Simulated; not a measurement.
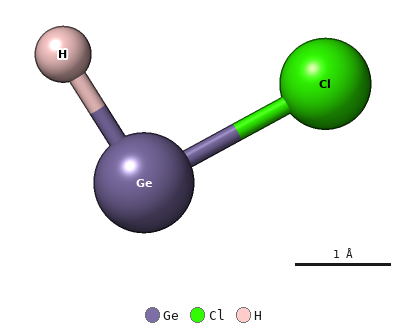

The input geometry (ball-and-stick view, seen at a tilt). Sticks mark near contacts.

Single-point calculation, with input and output: GeHCl

The run: single-point calculation of GeHCl. Method and program: HF/def2-TZVP, RHF.

The geometry was optimised with r2SCAN/def2-SVP.

**What the program printed**
```
Functional definition: HF
  name "HF"
  exchange = exact_x
  correlation = 0
831 factors; their error is unknown
mean field evaluation 1: about -68991.8245 eV, gradient 1.4e1 eV
mean field evaluation 2: about -68992.4338 eV, gradient 7.6e0 eV
mean field evaluation 4: about -68992.5621 eV, gradient 6.7e-1 eV
mean field evaluation 8: about -68993.8537 eV, gradient 4.9e-1 eV
mean field -68993.85394025 eV, -2535.4773665905 hartree, gradient 1.2e-5 eV, S^2 0.000000; 0 other end points of the search recorded, 0 dependent functions left out
reference -68993.85394025 eV, -2535.4773665905 hartree; 25, 25 occupied and 66, 66 virtual orbitals, 831 factors
Total energy: -68993.85394025 eV, -2535.4773665905 hartree
```

This output came from the following input.

**Input file**
```yaml
crystal:
  periodic: [false, false, false]
  atoms:
    - symbol: Ge
      position_ang: [-0.047059, -0.131364, 0.890791]
    - symbol: Cl
      position_ang: [1.289184, -1.858226, 0.659308]
    - symbol: H
      position_ang: [1.119476, 0.850790, 1.380601]
basis:
  gaussian:
    orbitals: def2-TZVP
hamiltonian:
  xc: hf
```

Run as:
```bash
dft run run.yaml --threads 1 --pin off --max-ram 3480MiB --events-out events.jsonl --progress --plain --runs-dir runs
```

**Results in brief**

```json
{"quantity": "outcome", "value": "converged"}
{"quantity": "total energy", "value": "−2535.477367 hartree"}
{"quantity": "basis functions", "value": "91"}
{"quantity": "SCF solution under orbital rotations", "value": "stable"}
{"quantity": "hardware", "value": "1 thread of Arm Neoverse V2, 24 GiB of memory available, shared host"}
{"quantity": "wall time", "value": "0.54 s"}
{"quantity": "peak memory", "value": "0.14 GiB"}
```
